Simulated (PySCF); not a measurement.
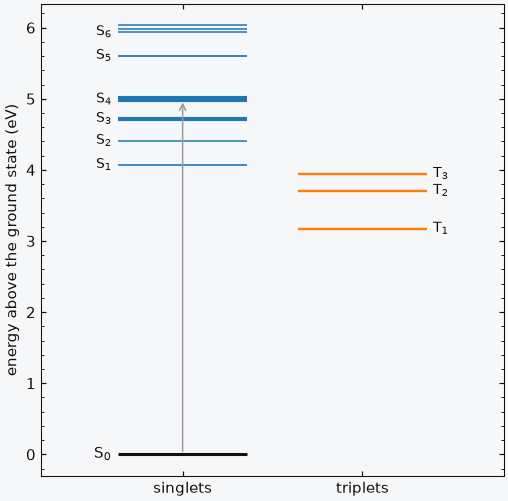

State diagram of C₄H₃BrNP, SMILES Brc1ccpcn1. Vertical TDDFT excitations, ωB97X-D/def2-SVPD in PySCF, at a GFN2-xTB geometry (no frequency check), gas phase. Triplets in the Tamm-Dancoff approximation; only the lowest 8 singlets and 3 triplets were computed. Thicker singlet lines are brighter; the arrow marks the brightest.

### What are the energy, strength and character of the state that the arrow marks?

S4 at 4.99 eV (248 nm), f = 0.202, mainly HOMO → LUMO (56 %).

### What is the vertical gap between S1 and T1?

0.90 eV: S1 at 4.07 eV, T1 at 3.17 eV.

### What character does the calculation give T1?

Mainly HOMO → LUMO (85 %).

Caveats: the tight-binding geometry is rougher than a DFT one and adds to the error; spin-orbit coupling is left out, and with Br it can shift these levels and split any degenerate set; core orbitals are frozen in the response.

Run time: the TDDFT wB97X-D/def2-SVPD run behind this (10 atoms in its input) needed 38 s on one thread of Arm Neoverse V1, with a peak memory of 0.77 GiB. The host was shared with other jobs, which can slow a run.
